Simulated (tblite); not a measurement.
Frequency calculation of C₅H₈GeN₂S

C₅H₈GeN₂S, computed with GFN2-xTB harmonic vibrations, gas phase (tblite 0.8.0).

It belongs to a series of runs on one base structure; here: H on Ge replaced by N=CH2.

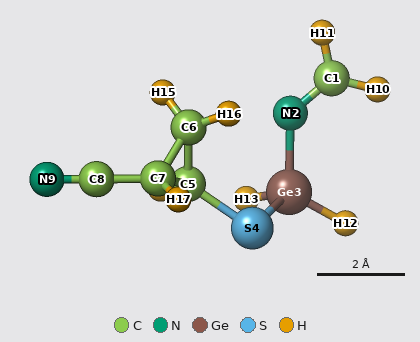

**Figure 1.** The structure (ball-and-stick view, seen at a tilt; atoms are numbered from 1 in the order of the input). Sticks mark near contacts. Bond lengths as drawn: C–C 1.42 to 1.51 Å, C–H 1.08 to 1.09 Å, C–N 1.14 to 1.25 Å, C–S 1.80 Å, Ge–H 1.51 to 1.52 Å, Ge–N 1.83 Å and Ge–S 2.21 Å.

Input:
```
{"job": {"kind": "ir", "xc": "GFN2-xTB", "basis": "xTB"}, "charge": 0, "multiplicity": 1}
C      3.129590     0.687126    -0.034783
N      2.107755     0.191014    -0.561167
Ge     1.566114    -1.551618    -0.752331
S     -0.254475    -1.743199     0.485266
C     -1.154520    -0.343940    -0.212460
C     -1.008146     1.008218     0.394442
C     -2.276470     0.222687     0.623363
C     -3.467631     0.627047    -0.034539
N     -4.420357     0.959552    -0.575083
H      3.953106     0.121169     0.408140
H      3.232969     1.770364    -0.010572
H      2.524902    -2.663340    -0.368144
H      1.199891    -1.619640    -2.212155
H     -1.314017    -0.425286    -1.280238
H     -1.046839     1.865219    -0.261998
H     -0.343117     1.118947     1.237580
H     -2.435752    -0.212290     1.603165
```

The first line tells a small driver script what to run in tblite; the rest is the geometry in Å.

Hardware: 1 CPU thread, shared host.

Run as:
```bash
OMP_NUM_THREADS=1 python <driver script> task.json out
```

What the program printed:
```
mode    cm-1     km/mol
  1      16.0      2.05
  2      32.4      0.15
  3      70.5      0.60
  4      73.8      2.23
  5     120.0      9.47
  6     140.0     20.91
  7     183.8      3.00
  8     219.0      9.27
  9     249.8      5.72
 10     330.6      2.99
 11     401.3     38.90
 12     437.9     63.61
 13     480.9     29.46
 14     489.3     32.66
 15     502.0     12.48
 16     527.9      2.22
 17     577.8    108.55
 18     676.7    313.25
 19     690.9      0.39
 20     773.4    204.83
 21     831.7      2.52
 22     902.8      1.70
 23     946.4      2.59
 24     979.4     11.00
 25    1000.6     12.14
 26    1036.2     12.27
 27    1056.2      6.99
 28    1063.8      3.38
 29    1085.8      2.95
 30    1137.2     11.36
 31    1202.8     17.67
 32    1219.0      4.39
 33    1365.6     23.58
 34    1441.4      1.62
 35    1443.2     12.80
 36    1720.8    101.45
 37    1831.5    303.05
 38    1953.1    382.72
 39    2398.5    298.74
 40    2879.9     77.61
 41    2962.3     47.38
 42    3027.7      6.70
 43    3046.3      3.03
 44    3085.0      5.56
 45    3104.4     11.72
```

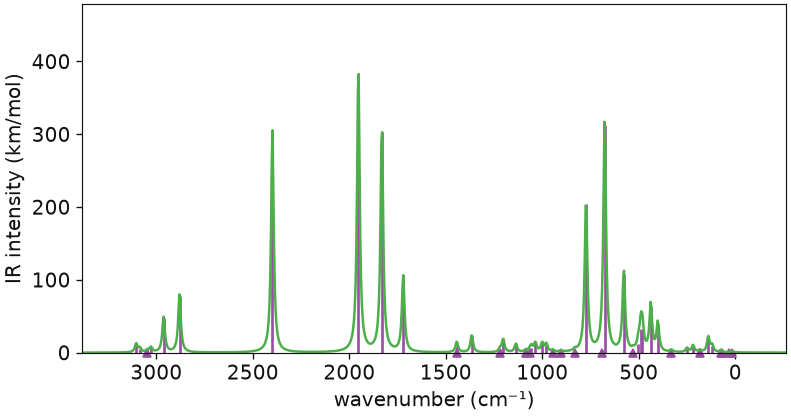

**Figure 2.** Harmonic infrared spectrum, unscaled: sticks (degenerate modes added up, dark ones marked on the axis) with a Lorentzian envelope of 16 cm⁻¹ full width, scaled to the tallest stick. 45 modes from 16 to 3104 cm⁻¹, none imaginary. The strongest line is at 1953 cm⁻¹ (383 km/mol).

Results in brief:

| quantity | value |
| --- | --- |
| outcome | converged |
| total energy | −700.0115 eV |
| zero-point energy | 71.0730 kcal/mol |
| wall time | 0.79 s |
| peak memory | 0.18 GiB |

Hardware: one thread of Arm Neoverse V1. The machine was shared with other jobs.
